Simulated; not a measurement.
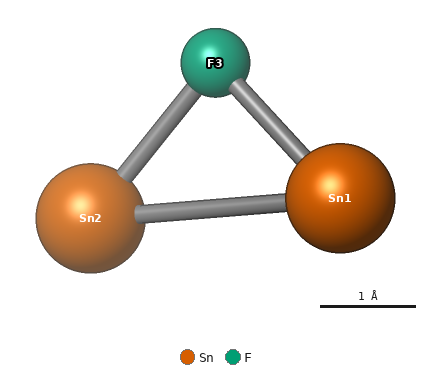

Figure 1. The structure as given in the input (ball-and-stick view, seen at a tilt; atoms are numbered from 1 in the order of the input). Sticks mark near contacts. Bond lengths as drawn: F–Sn 2.15 Å and Sn–Sn 2.97 Å.

## Sn2F: one change and its effect

System: Sn2F, charge +1.
Method of the first run: RKS r2SCAN-D4/def2-TZVP.

The geometry comes from this level: r2SCAN-D4/def2-TZVP. Text and figures count atoms from 1; the logs count them from 0 in places.

## The input, the first run
```yaml
crystal:
  periodic: [false, false, false]
  atoms:
    - {symbol: Sn, position_ang: [1.029229, 0.108118, -1.186002]}
    - {symbol: Sn, position_ang: [-1.479947, 0.369121, 0.388089]}
    - {symbol: F, position_ang: [0.450708, -0.477240, 0.797913]}
basis:
  gaussian: {orbitals: def2-TZVP, initial_orbitals: start.molden}
total_charge: 1
hamiltonian: {xc: r2scan, dispersion: d4}
scf: {omitted_lower_state_checks: [starts]}
output: {orbitals: {seedname: orbitals}}
```

Launched with:
```bash
dft run in.yaml --threads 4 --pin off --events-out ev --progress --plain --max-ram 3916MiB
```

Hardware: 4 threads of Arm Neoverse V2, 95 GiB of memory available, shared host.

## Output (the first run)
```
Functional definition: r2SCAN
  parameter k0 = 0.174
  parameter k1 = 0.065
  parameter a1 = 4.9479
  exchange = r2scan_x(k0 = k0, k1 = k1, a1 = a1)
  correlation = r2scan_c
these checks for a lower state are left out or cut short: starts
932 factors; their error is unknown
mean field evaluation 1: about -14378.3361 eV, gradient 5.4e0 eV
mean field evaluation 2: about -14378.3786 eV, gradient 6.5e-2 eV
mean field evaluation 4: about -14378.3776 eV, gradient 1.9e-4 eV
mean field evaluation 8: about -14378.3776 eV, gradient 6.9e-6 eV
mean field -14378.37756682 eV, -528.3956295664 hartree, gradient 6.9e-6 eV, S^2 0.000000; 0 other end points of the search recorded, 0 dependent functions left out
reference -14378.37758003 eV, -528.3956300516 hartree; 26, 26 occupied and 105, 105 virtual orbitals, 932 factors
Total energy: -14378.39276612 eV, -528.3961881302 hartree
Checks for a lower state left out: starts
```

The input of the second run differs as follows (lines with − go, lines with + come):
```diff
+magnetization: {spin_polarized: true, initial_magnetization: 0}
```

Predict how the results change.

With the same method and basis, the second run lies 4.0 kcal/mol lower. The HOMO goes from −9.74 to −10.11 eV. The LUMO goes from −9.11 to −8.82 eV.

## Output (the second run)
```
Functional definition: r2SCAN
  parameter k0 = 0.174
  parameter k1 = 0.065
  parameter a1 = 4.9479
  exchange = r2scan_x(k0 = k0, k1 = k1, a1 = a1)
  correlation = r2scan_c
these checks for a lower state are left out or cut short: starts
932 factors; their error is unknown
mean field evaluation 1: about -14378.4837 eV, gradient 3.9e0 eV
mean field evaluation 2: about -14378.5468 eV, gradient 1.3e-1 eV
mean field evaluation 4: about -14378.5504 eV, gradient 1.5e-2 eV
mean field evaluation 8: about -14378.5504 eV, gradient 1.2e-5 eV
mean field -14378.55036404 eV, -528.4019797471 hartree, gradient 1.2e-5 eV, S^2 0.747916; 0 other end points of the search recorded, 0 dependent functions left out
reference -14378.55038478 eV, -528.4019805092 hartree; 26, 26 occupied and 105, 105 virtual orbitals, 932 factors
Total energy: -14378.56557087 eV, -528.4025385878 hartree
Checks for a lower state left out: starts
```

## The two runs side by side

```csv
quantity,the first run,the second run
outcome,converged,converged
total energy (hartree),−528.396188,−528.402539
HOMO (eV),−9.74,−10.11
LUMO (eV),−9.11,−8.82
basis functions,131,131
⟨S²⟩,–,0.748
wall time (shared host),1.9 s,4.3 s
```

For the second run: ⟨S²⟩ is 0.75 against 0.00 for a pure state: the solution is spin-contaminated.
